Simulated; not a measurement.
**Run report: MgO₂, single-point calculation**

MgO₂ (Pnnm, 6 atoms in the cell), computed with DFT, revPBE, plane waves, PAW, spin-polarised.

The structure was built on a prototype by a generator; it need not be a known phase. Figures and captions count atoms from 1; the log counts them from 0 in places.

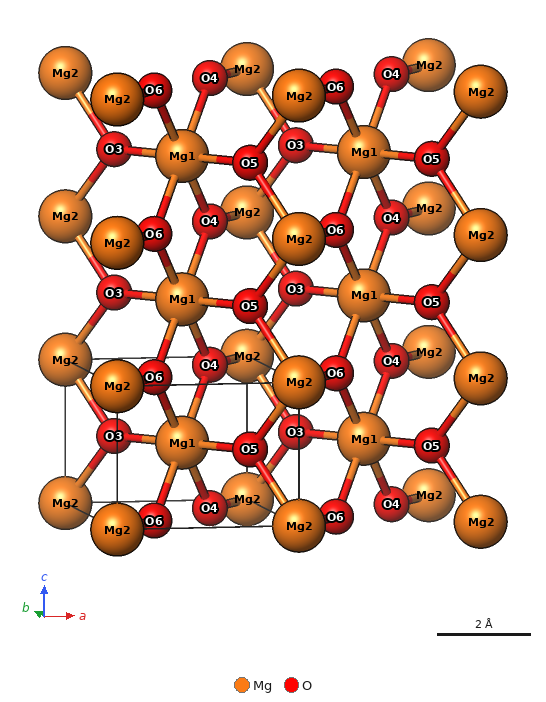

Fig. 1: The structure as given in the input (ball-and-stick view of the cell of the calculation, repeated 2 × 1 × 3, seen slightly off an axis; atoms are numbered from 1 in the order of the input). Near neighbours in the crystal (not all of them lie inside the picture): Mg has 6 O at 2.03 to 2.11 Å; O has 3 Mg at 2.03 to 2.11 Å.

### The input
```yaml
crystal:
  lattice:
    - [4.0137097474, 0.0, 0.0]
    - [0.0, 5.5907540363, 0.0]
    - [0.0, 0.0, 3.119426899]
  atoms:
    - { symbol: Mg, position: [0.5, 0.5, 0.5] }
    - { symbol: Mg, position: [0.0, 0.0, 0.0] }
    - { symbol: O, position: [0.2109344376, 0.7971918522, 0.5], spin: 0.99 }
    - { symbol: O, position: [0.7109344376, 0.7028081478, 0.0], spin: 0.99 }
    - { symbol: O, position: [0.7890655624, 0.2028081478, 0.5], spin: 0.99 }
    - { symbol: O, position: [0.2890655624, 0.2971918522, 0.0], spin: 0.99 }
kpoints:
  mp_grid: { grid: [10, 8, 12] }
hamiltonian:
  xc: revpbe
scf:
  occupations: { method: gaussian, width: 0.1 }
  mixing: { algorithm: anderson, beta: 0.05 }
output:
  forces: true
  eigenvalues: true
  stress: true
magnetization:
  spin_polarized: true
```

Launch command:
```bash
dft run input.yaml --threads 1 --pin off --max-ram 2560MiB --backend cpu --events-out ev --progress --plain --runs-dir out
```

### What the program printed
```
Engine: dft, aarch64-unknown-linux-gnu
Pseudopotentials: kind: paw
Pseudopotential: Mg, paw, valence charge 10, recommended cutoff 420 eV (normal), Mg.paw
Pseudopotential: O, paw, valence charge 6, recommended cutoff 420 eV (normal), O.paw
Functional definition: revPBE
  parameter kappa = 1.245
  parameter beta = 0.06672455060314922
  exchange = pbe_x(kappa = kappa, mu = beta*pi^2/3)
  correlation = pbe_c(beta = beta)
Crystal: 6 atoms, lattice volume = 69.999 Å³
Basis set: ecut = 420 eV, 1397 PW (Γ), exchange–correlation on 54×80×48 points (8 copies of the dense FFT grid, shifted against one another)
Bands: 30, of which v1, the nominal top of the filled ones, is band 22 counted from 1 (21 counted from 0)
Symmetry: 8 space group operations
Space group: Pnnm (ITA 58), of the structure as read, at distance tolerance 4.1e-5 Å
Magnetic group: BNS 58.393 (UNI 491), of the structure as read, at distance tolerance 4.1e-5 Å
k-points: 210 of 960
Non-local potential: Mg, projectors of the file, l = 0: 3, l = 1: 2, l = 2: 1
Non-local potential: O, projectors of the file, l = 0: 2, l = 1: 2, l = 2: 1
PAW form: soft (Blöchl's): semilocal exchange-correlation on the pseudo side does not see the compensation charge
PAW frozen core: Mg, regenerated for the run's functional, and the local potential with it (the file was generated under x = pbe(κ = 0.804, μ = 0.2195149727645171), c = pbe(β = 0.06672455060314922))
PAW frozen core: O, regenerated for the run's functional, and the local potential with it (the file was generated under x = pbe(κ = 0.804, μ = 0.2195149727645171), c = pbe(β = 0.06672455060314922))
PAW one-centre angular grid: Mg, 110 points (default); XC on 64 Gauss nodes
PAW one-centre angular grid: O, 110 points (default); XC on 64 Gauss nodes
Initial density: superposition of atomic densities (chi_scale 0.1, normalization cell, long waves kept (reshape's long-wave potential 0.00 eV rms))
Starting moments: Σ|m| = 3.96 μB on 4 of 6 sites
Initial wavefunctions: pseudopotential atomic-orbital guess
Functional: x = revpbe(κ = 1.245, μ = 0.2195149727645171), c = pbe(β = 0.06672455060314922)
SCF iter   1: F=—  HF=-6123.591509 eV  |F-HF|=—  |Δ(HF+E_count)|=         —  Δρ=6.21e-2 (↑3.50e-2 ↓6.21e-2)  dr2=3.21e0  dr2_m=4.09e-1  M=3.650 μB ∫|m|=3.728 μB  β_m=1.00  ethr=3.10e-3  ⟨swp⟩=6.0  Hψ=58071  notcnv=0  defer=13
preconditioner: auto → Kerker (q_TF=auto, 2.525 Å⁻¹)  [metal: Δε(μ)=0.002 eV  Ē_g=14.605 eV  σ=0.100 eV  W_gap=0.01  n_scr=16 (ndim 8)  ℏωp=23.5 eV  f_vac=0.000  D(μ)=3.58/eV (n_scr^D=36)]
spin=Collinear: Kerker preconditioning applied to the charge; magnetization (m = ρ↑ − ρ↓) channel mixes plain (no charge-response kernel on spin).
SCF iter   2: F=—  HF=-6123.723846 eV  |F-HF|=—  |Δ(HF+E_count)|=   1.32e-1  Δρ=4.87e-2 (↑3.83e-2 ↓4.87e-2)  dr2=3.09e0  dr2_m=6.16e-2  M=3.903 μB ∫|m|=4.001 μB  β_m=1.00  ethr=3.10e-3  ⟨swp⟩=2.0  Hψ=17908  notcnv=0  defer=1116  κ⁻¹=1.0e0(r=1)
SCF iter   3: F=—  HF=-6123.152476 eV  |F-HF|=—  |Δ(HF+E_count)|=   5.71e-1  Δρ=3.11e-2 (↑2.86e-2 ↓3.11e-2)  dr2=1.74e0  dr2_m=8.29e-3  M=3.998 μB ∫|m|=4.103 μB  β_m=1.00  ethr=3.10e-3  ⟨swp⟩=3.0  Hψ=19751  notcnv=0  defer=1116  κ⁻¹=5.6e-3(r=2)
SCF iter   4: F=—  HF=-6122.662956 eV  |F-HF|=—  |Δ(HF+E_count)|=   4.90e-1  Δρ=1.17e-2 (↑1.17e-2 ↓1.00e-2)  dr2=3.39e-1  dr2_m=2.26e-3  M=4.000 μB ∫|m|=4.107 μB  β_m=1.00  ethr=3.10e-3  ⟨swp⟩=2.9  Hψ=25423  notcnv=0  defer=1236  κ⁻¹=3.6e-6(r=3)
SCF iter   5: F=—  HF=-6122.583262 eV  |F-HF|=—  |Δ(HF+E_count)|=   7.97e-2  Δρ=7.04e-3 (↑5.70e-3 ↓7.04e-3)  dr2=7.91e-2  dr2_m=1.56e-3  M=4.000 μB ∫|m|=4.104 μB  β_m=1.00  ethr=7.70e-4  ⟨swp⟩=2.0  Hψ=24862  notcnv=0  defer=1316  κ⁻¹=2.0e-6(r=4)
SCF iter   6: F=—  HF=-6122.616369 eV  |F-HF|=—  |Δ(HF+E_count)|=   3.31e-2  Δρ=1.01e-2 (↑8.58e-3 ↓1.01e-2)  dr2=7.63e-2  dr2_m=1.20e-3  M=4.000 μB ∫|m|=4.100 μB  β_m=1.00  ethr=1.80e-4  ⟨swp⟩=2.0  Hψ=22765  notcnv=0  defer=1332  κ⁻¹=1.6e-6(r=5)
SCF iter   7: F=—  HF=-6122.684517 eV  |F-HF|=—  |Δ(HF+E_count)|=   6.81e-2  Δρ=4.49e-3 (↑4.41e-3 ↓4.49e-3)  dr2=2.31e-2  dr2_m=1.69e-4  M=4.000 μB ∫|m|=4.099 μB  β_m=1.00  ethr=1.74e-4  ⟨swp⟩=2.8  Hψ=20012  notcnv=0  defer=1336  κ⁻¹=6.1e-7(r=6)
SCF iter   8: F=—  HF=-6122.706187 eV  |F-HF|=—  |Δ(HF+E_count)|=   2.17e-2  Δρ=2.22e-3 (↑1.83e-3 ↓2.22e-3)  dr2=3.85e-3  dr2_m=2.55e-4  M=4.000 μB ∫|m|=4.100 μB  β_m=0.20  ethr=5.25e-5  ⟨swp⟩=2.0  Hψ=22748  notcnv=0  defer=1336
Mixer restart at iter 8: flushing history
spin-set hold released at iteration 8 (site moments contracting): the magnetisation degrees of freedom join the quasi-Newton model from the next iteration; the mixer history was flushed
SCF iter   9: F=—  HF=-6122.727697 eV  |F-HF|=—  |Δ(HF+E_count)|=   2.15e-2  Δρ=2.18e-3 (↑1.74e-3 ↓2.18e-3)  dr2=3.66e-3  dr2_m=2.34e-4  M=4.000 μB ∫|m|=4.100 μB  β_m=0.20  ethr=8.76e-6  ⟨swp⟩=1.0  Hψ=11468  notcnv=0  defer=1336  κ⁻¹=1.0e0(r=1)
SCF iter  10: F=—  HF=-6122.895328 eV  |F-HF|=—  |Δ(HF+E_count)|=   1.68e-1  Δρ=1.88e-3 (↑1.10e-3 ↓1.88e-3)  dr2=2.63e-3  dr2_m=1.34e-4  M=4.000 μB ∫|m|=4.103 μB  β_m=0.20  ethr=8.33e-6  ⟨swp⟩=2.0  Hψ=21641  notcnv=0  defer=1336  κ⁻¹=2.5e-5(r=2)
SCF iter  11: F=—  HF=-6122.889037 eV  |F-HF|=—  |Δ(HF+E_count)|=   6.29e-3  Δρ=1.66e-3 (↑1.12e-3 ↓1.66e-3)  dr2=2.34e-3  dr2_m=7.69e-5  M=4.000 μB ∫|m|=4.103 μB  β_m=0.20  ethr=5.98e-6  ⟨swp⟩=1.0  Hψ=12072  notcnv=0  defer=1336  κ⁻¹=3.0e-5(r=3)
SCF iter  12: F=—  HF=-6122.943545 eV  |F-HF|=—  |Δ(HF+E_count)|=   5.45e-2  Δρ=1.04e-3 (↑1.04e-3 ↓7.37e-4)  dr2=1.06e-3  dr2_m=2.17e-4  M=4.000 μB ∫|m|=4.102 μB  β_m=0.20  ethr=5.32e-6  ⟨swp⟩=2.0  Hψ=18172  notcnv=0  defer=1336  κ⁻¹=6.7e-6(r=4)
SCF iter  13: F=—  HF=-6122.948815 eV  |F-HF|=—  |Δ(HF+E_count)|=   5.27e-3  Δρ=7.91e-4 (↑5.64e-4 ↓7.91e-4)  dr2=3.78e-4  dr2_m=1.45e-4  M=4.000 μB ∫|m|=4.102 μB  β_m=0.20  ethr=2.42e-6  ⟨swp⟩=2.0  Hψ=17846  notcnv=0  defer=1333  κ⁻¹=2.8e-6(r=5)
SCF iter  14: F=—  HF=-6122.948722 eV  |F-HF|=—  |Δ(HF+E_count)|=   9.25e-5  Δρ=5.23e-4 (↑4.25e-4 ↓5.23e-4)  dr2=2.96e-4  dr2_m=1.04e-5  M=4.000 μB ∫|m|=4.103 μB  β_m=0.20  ethr=8.59e-7  ⟨swp⟩=2.0  Hψ=17221  notcnv=0  defer=1333  κ⁻¹=2.1e-6(r=6)
SCF iter  15: F=—  HF=-6122.949038 eV  |F-HF|=—  |Δ(HF+E_count)|=   3.16e-4  Δρ=3.41e-4 (↑3.41e-4 ↓1.79e-4)  dr2=9.75e-5  dr2_m=1.57e-5  M=4.000 μB ∫|m|=4.104 μB  β_m=0.20  ethr=6.72e-7  ⟨swp⟩=2.0  Hψ=20578  notcnv=0  defer=1333  κ⁻¹=4.3e-7(r=7)
SCF iter  16: F=—  HF=-6122.947155 eV  |F-HF|=—  |Δ(HF+E_count)|=   1.88e-3  Δρ=4.17e-4 (↑3.41e-4 ↓4.17e-4)  dr2=9.59e-5  dr2_m=8.03e-6  M=4.000 μB ∫|m|=4.104 μB  β_m=0.20  ethr=2.22e-7  ⟨swp⟩=2.0  Hψ=17749  notcnv=0  defer=1333  κ⁻¹=2.9e-7(r=7)
SCF iter  17: F=—  HF=-6122.948951 eV  |F-HF|=—  |Δ(HF+E_count)|=   1.80e-3  Δρ=2.20e-4 (↑1.56e-4 ↓2.20e-4)  dr2=2.66e-5  dr2_m=3.74e-6  M=4.000 μB ∫|m|=4.103 μB  β_m=0.20  ethr=2.18e-7  ⟨swp⟩=2.0  Hψ=17423  notcnv=0  defer=1333  κ⁻¹=5.6e-7(r=7)
SCF iter  18: F=—  HF=-6122.948972 eV  |F-HF|=—  |Δ(HF+E_count)|=   2.15e-5  Δρ=1.61e-4 (↑1.42e-4 ↓1.61e-4)  dr2=1.91e-5  dr2_m=2.64e-6  M=4.000 μB ∫|m|=4.103 μB  β_m=0.20  ethr=6.06e-8  ⟨swp⟩=2.2  Hψ=15677  notcnv=0  defer=1333  κ⁻¹=1.3e-5(r=7)
SCF iter  19: F=—  HF=-6122.948959 eV  |F-HF|=—  |Δ(HF+E_count)|=   1.34e-5  Δρ=5.19e-5 (↑4.13e-5 ↓5.19e-5)  dr2=1.44e-6  dr2_m=7.49e-7  M=4.000 μB ∫|m|=4.103 μB  β_m=0.20  ethr=4.35e-8  ⟨swp⟩=2.0  Hψ=20537  notcnv=0  defer=1333  κ⁻¹=1.2e-7(r=7)
SCF iter  20: F=—  HF=-6122.948961 eV  |F-HF|=—  |Δ(HF+E_count)|=   2.43e-6  Δρ=4.48e-5 (↑3.94e-5 ↓4.48e-5)  dr2=1.21e-6  dr2_m=3.95e-7  M=4.000 μB ∫|m|=4.104 μB  β_m=0.20  ethr=3.27e-9  ⟨swp⟩=2.5  Hψ=19638  notcnv=0  defer=1333  κ⁻¹=7.5e-5(r=7)
SCF iter  21: F=—  HF=-6122.948966 eV  |F-HF|=—  |Δ(HF+E_count)|=   4.27e-6  Δρ=2.72e-5 (↑2.72e-5 ↓2.23e-5)  dr2=6.17e-7  dr2_m=4.71e-8  M=4.000 μB ∫|m|=4.104 μB  β_m=0.20  ethr=2.75e-9  ⟨swp⟩=2.0  Hψ=20532  notcnv=0  defer=1333  κ⁻¹=3.2e-6(r=7)
SCF iter  22: F=—  HF=-6122.948965 eV  |F-HF|=—  |Δ(HF+E_count)|=   1.06e-6  Δρ=2.41e-5 (↑2.41e-5 ↓2.02e-5)  dr2=5.27e-7  dr2_m=5.09e-8  M=4.000 μB ∫|m|=4.104 μB  β_m=0.20  ethr=1.40e-9  ⟨swp⟩=1.0  Hψ=11265  notcnv=0  defer=1333  κ⁻¹=4.5e-5(r=7)
SCF iter  23: F=—  HF=-6122.948966 eV  |F-HF|=—  |Δ(HF+E_count)|=   1.83e-6  Δρ=2.16e-5 (↑2.16e-5 ↓1.83e-5)  dr2=4.02e-7  dr2_m=7.09e-8  M=4.000 μB ∫|m|=4.104 μB  β_m=0.20  ethr=1.20e-9  ⟨swp⟩=1.1  Hψ=11301  notcnv=0  defer=1333  κ⁻¹=6.0e-6(r=7)
SCF iter  24: F=—  HF=-6122.948977 eV  |F-HF|=—  |Δ(HF+E_count)|=   1.09e-5  Δρ=1.42e-5 (↑1.42e-5 ↓1.33e-5)  dr2=1.98e-7  dr2_m=5.84e-8  M=4.000 μB ∫|m|=4.104 μB  β_m=0.20  ethr=9.13e-10  ⟨swp⟩=2.0  Hψ=17241  notcnv=0  defer=1333  κ⁻¹=2.2e-7(r=7)
SCF iter  25: F=—  HF=-6122.948977 eV  |F-HF|=—  |Δ(HF+E_count)|=   2.75e-7  Δρ=8.59e-6 (↑8.59e-6 ↓8.12e-6)  dr2=4.45e-8  dr2_m=2.15e-8  M=4.000 μB ∫|m|=4.104 μB  β_m=0.20  ethr=2.27e-10  ⟨swp⟩=9.9  Hψ=58512  notcnv=0  κ⁻¹=3.6e-8(r=7)
SCF iter  26: F=—  HF=-6122.948977 eV  |F-HF|=—  |Δ(HF+E_count)|=   3.39e-7  Δρ=7.71e-6 (↑6.98e-6 ↓7.71e-6)  dr2=3.58e-8  dr2_m=8.00e-9  M=4.000 μB ∫|m|=4.104 μB  β_m=0.20  ethr=1.01e-10  ⟨swp⟩=3.1  Hψ=31804  notcnv=0  κ⁻¹=3.6e-6(r=7)
SCF iter  27: F=-6122.948978 eV  HF=-6122.948978 eV  |F-HF|=2.42e-7  |Δ(HF+E_count)|=   1.30e-6  Δρ=5.89e-6 (↑3.87e-6 ↓5.89e-6)  dr2=1.91e-8  dr2_m=1.50e-9  M=4.000 μB ∫|m|=4.104 μB  ethr=8.15e-11  ⟨swp⟩=4.0  Hψ=39079  notcnv=0
SCF 1 converged in 27 iterations: F = -6122.948978 eV  dr2 = 1.91e-8
  greatest PAW one-centre occupation: 1.000 electrons in one spin orbital (limit 2), on the Mg atom at site 1 (counted from 0), in its partial waves of l = 0
```

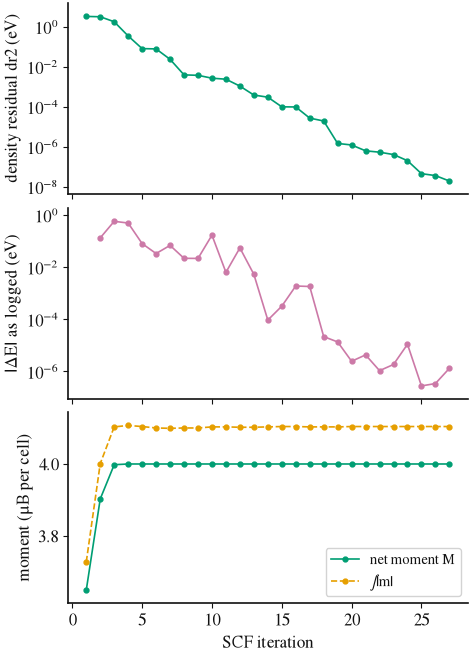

Fig. 2: Convergence of the self-consistent field: density residual dr2, size of the energy change and magnetic moment against the SCF iteration. The residual falls at every step. The net moment goes from 3.6 to 4.0 μB per cell.

```
this state was not tested for a lower state beside it, because the mixer in use, unlike msr1, does not test its closes by its own steps (another_mixer; see scf.mixing.algorithm and scf.lower_state_search)
SCF converged after 27 iterations
Magnetization: 4.0000 μB (24.0000 up, 20.0000 down)
Absolute magnetization: 4.1038 μB (∫|ρ↑−ρ↓|, with the PAW one-centre terms)
Spin contamination: 0.0190 ħ² per cell (⟨S²⟩ above its minimum at these occupations)
Per-site moments (μB) at R_I (Å): [(-0.003582873222035012, 0.8359404997766866), (-0.003582873222035014, 0.8359404997766866), (0.9049763829270804, 0.8359404997766866), (0.90497638292708, 0.8359404997766866), (0.9049763829270802, 0.8359404997766866), (0.9049763829270802, 0.8359404997766866)]
Free energy (F): -6122.948978 eV
Harris-Foulkes:  -6122.948978 eV  (|F-HF|=2.42e-7)
Internal energy: -6122.940571 eV  (E = F + TS)
E sigma→0 (E₀):  -6122.944774 eV
Entropy (-TS):   -0.008408 eV (-1.401 meV/atom)
Fermi energy:    3.730564 eV
--- Per-component energies (eV) ---
  E_band       = -756.979631
  E_kinetic    = 843.021056
  E_local      = -4456.229937  (includes V_loc(G=0)·N_el)
  E_nonlocal   = 383.347796
  E_hartree    = 1555.987649
  E_xc         = -351.311329
  E_vxc        = -447.245584  (∫ρ·V_xc dr)
  E_paw        = -1222.128580  (= ΣΔE_a)
  E_vpaw       = -191.857521  (= ΣTr[D̂ρ^β])
  E_aug_tail   = 0.009456  (compensation charges beyond the density's cutoff)
  E_ewald      = -2875.538060
  E_core_change = -0.098621  (= ΣΔE_core)
  E_smearing   = -0.008408  (= −TS)
  E_closure    = 0.000000  (closes the sum)
  Σ components = -6122.948978   (vs F -6122.948978, Δ=0.00e0)
--- Forces (eV/Å), atoms counted from 1 ---
  atom   1  Mg     0.00000000     0.00000000     0.00000000
  atom   2  Mg     0.00000000     0.00000000     0.00000000
  atom   3  O      0.00981825     0.00286458     0.00000000
  atom   4  O      0.00981825    -0.00286458     0.00000000
  atom   5  O     -0.00981825    -0.00286458     0.00000000
  atom   6  O     -0.00981825     0.00286458     0.00000000
  max |Σ_I F_I| component: 1.30e-18 eV/Å
--- Stress (GPa, compression-positive) ---
        3.088637       0.000000       0.000000
        0.000000       3.157095       0.000000
        0.000000       0.000000       3.210677
  P = ⅓ Tr σ = 3.1521 GPa (31.521 kbar)
--- Band table (eV; the first three rows and the last of 420) ---
  k-point 0 ↑: bands = ["-68.4905", "-68.4901", "-35.1456", "-35.1421", "-35.1034", "-35.1013", "-35.0796", "-35.0695", "-14.3037", "-13.6325", "-12.5882", "-12.4886", "-0.6496", "-0.0385", "0.3672", "1.3376", "1.6969", "1.8577", "2.1008", "2.5409", "2.9505", "2.9703", "3.1246", "3.3227", "10.2228", "14.5329", "14.9172", "15.5967", "16.0126", "17.2235"]
  k-point 1 ↑: bands = ["-68.4904", "-68.4900", "-35.1453", "-35.1418", "-35.1053", "-35.1033", "-35.0792", "-35.0694", "-14.2645", "-13.6068", "-12.6020", "-12.4992", "-0.6031", "0.0069", "0.4118", "1.2784", "1.6233", "1.8583", "2.0646", "2.5491", "2.8613", "2.9117", "2.9867", "3.2697", "10.4126", "14.7019", "14.9600", "15.7578", "16.0953", "17.2754"]
  k-point 2 ↑: bands = ["-68.4901", "-68.4898", "-35.1444", "-35.1412", "-35.1104", "-35.1087", "-35.0781", "-35.0693", "-14.1506", "-13.5320", "-12.6464", "-12.5324", "-0.4712", "0.1373", "0.5422", "1.1419", "1.4410", "1.8405", "1.9372", "2.5637", "2.5950", "2.6433", "2.7935", "3.1133", "10.9264", "15.0231", "15.1684", "16.1848", "16.2982", "17.3972"]
  k-point 209 ↓: bands = ["-68.4956", "-68.4956", "-35.1471", "-35.1471", "-35.1358", "-35.1358", "-35.0824", "-35.0824", "-11.4941", "-11.4941", "-11.3293", "-11.3293", "0.3272", "0.3272", "1.0050", "1.0050", "2.9566", "2.9566", "3.0309", "3.0309", "5.2096", "5.2096", "5.2547", "5.2547", "14.7178", "14.7178", "15.1801", "15.1801", "17.9720", "17.9720"]
```

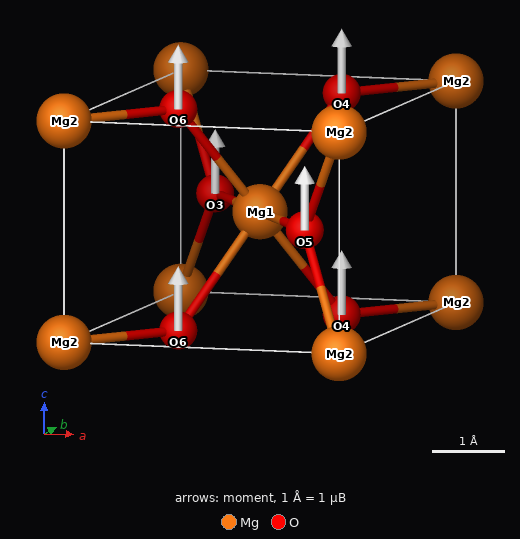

Fig. 3: Magnetic moments of the sites as white arrows (ball-and-stick view of the cell of the calculation, seen slightly off an axis; atoms are numbered from 1 in the order of the input); small moments hardly show. The run is collinear, so the axis drawn is arbitrary. Site moments: all 4 O atoms (0.90 μB). They are counted near the atoms and needn't add up to the moment of the cell.

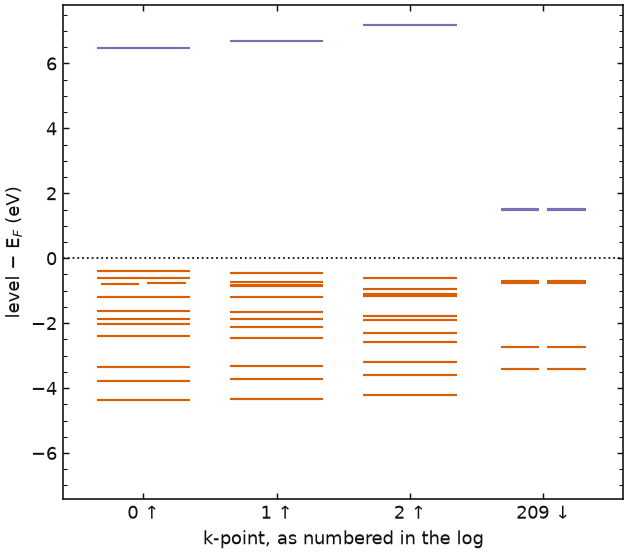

Fig. 4: Kohn–Sham levels near the Fermi level (dotted) at the few k-points that the log prints; levels within 0.02 eV of each other stand side by side. The system is metallic on the full mesh.

### Key numbers

| quantity | value |
| --- | --- |
| outcome | converged |
| space group (tolerance 0.01 Å) | Pnnm (58) |
| electrons treated | 44 |
| free energy | −6122.9490 eV |
| Fermi energy | 3.731 eV |
| gap on the k-point mesh | none (metallic) |
| net moment of the cell | 4.00 μB |
| integrated absolute moment | 4.10 μB |
| pressure | 3.15 GPa |
| largest force (length of the vector) | 0.010 eV/Å |
| hardware | 1 thread of Arm Neoverse V2, 24 GiB of memory available, shared host |
| wall time | 1.8 min |
| peak memory | 0.74 GiB |

### Notes

Settings chosen away from the usual ones: hamiltonian.xc set to revpbe (from pbe); scf.mixing.algorithm set to anderson; scf.mixing.beta set to 0.05; basis.ecutwfc removed. The program warns: the state was not tested for a lower one.
